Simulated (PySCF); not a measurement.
# Single-point calculation of CH4AlN

CH4AlN, SMILES C#[N+][AlH3-], computed with RPA (PBE)/ANO-RCC-MB, RKS, sfX2C (PySCF 2.14.0).

The geometry comes from this level: GFN2-xTB.

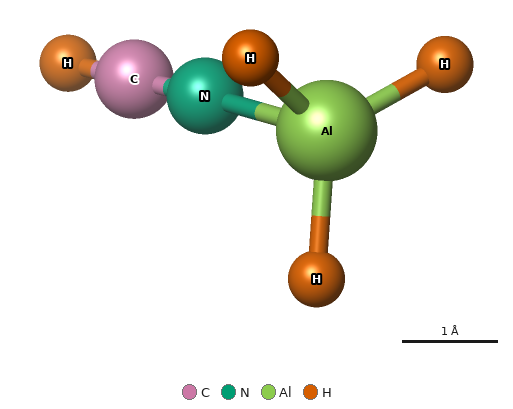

**Figure 1.** The structure as given in the input (ball-and-stick view, seen at a tilt). Sticks mark near contacts. Bond lengths as drawn: Al–H 1.56 to 1.57 Å, Al–N 2.00 Å, C–H 1.06 Å and C–N 1.14 Å.

Input file (calc.py)
```python
from pyscf import gto, dft
from pyscf.gw.rpa import RPA

mol = gto.M(
    atom=[
    ('C', (-0.725960, -1.719500, 0.228770)),
    ('N', (-0.304390, -0.672260, 0.076330)),
    ('Al', (0.484780, 1.150880, -0.155310)),
    ('H', (-1.120610, -2.692910, 0.372220)),
    ('H', (-0.078600, 1.420840, -1.589300)),
    ('H', (-0.233890, 1.806040, 1.070950)),
    ('H', (1.978670, 0.706910, -0.003660)),
],
    basis='ano-rcc-mb',
    max_memory=1860,
    charge=0,
    verbose=3,
)

ks = dft.RKS(mol)
ks.xc = 'pbe'
ks = ks.sfx2c1e()
ks.grids.level = 4
ks.conv_tol = 1e-10
ks.kernel()
if not ks.converged:
    ks = ks.newton().run(ks.mo_coeff, ks.mo_occ)

rpa = RPA(ks, frozen=7)
rpa.kernel()
e_exx = ks.to_hf().energy_tot(ks.make_rdm1())
etot = e_exx + rpa.e_corr
print('Final energy', etot)
```

Hardware: 1 thread of Arm Neoverse V1, 24 GiB of memory available, shared host.

Launch command:
```bash
OMP_NUM_THREADS=1 python calc.py
```

The program's output
```
converged SCF energy = -337.716039928222

WARN: Even tempered Gaussians are generated as DF auxbasis for  Al C N H

WARN: Destination object of to_hf/to_ks method is not an X2C object. Convert dst to X2C object.

E(RPA) = -337.105423132986  E_corr = -0.293912514963802  E_hf = -336.811510618022

WARN: Destination object of to_hf/to_ks method is not an X2C object. Convert dst to X2C object.

Final energy -337.10672032029464
```

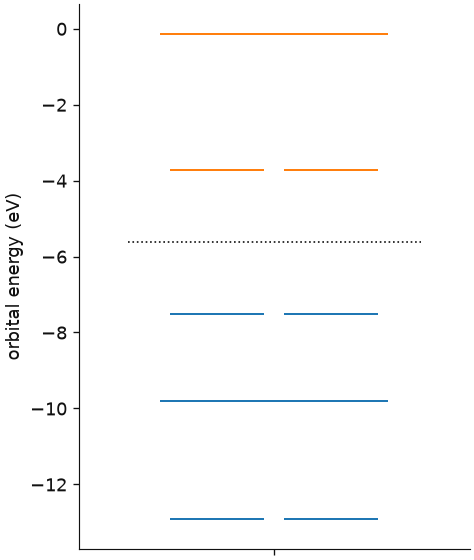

**Figure 2.** Orbital energies near the frontier (SCF reference); the dotted line parts filled from empty levels, and levels within 0.02 eV of each other stand side by side. Highest filled −7.51 eV, lowest empty −3.72 eV, 3.79 eV apart.

Key numbers

| quantity | value |
| --- | --- |
| outcome | converged |
| total energy | −337.106720 hartree |
| SCF energy | −337.716040 hartree |
| correlation energy | −0.293913 hartree |
| basis functions | 23 |
| HOMO of the SCF reference | −7.51 eV |
| LUMO of the SCF reference | −3.72 eV |
| wall time | 5.7 s |
| peak memory | 0.23 GiB |
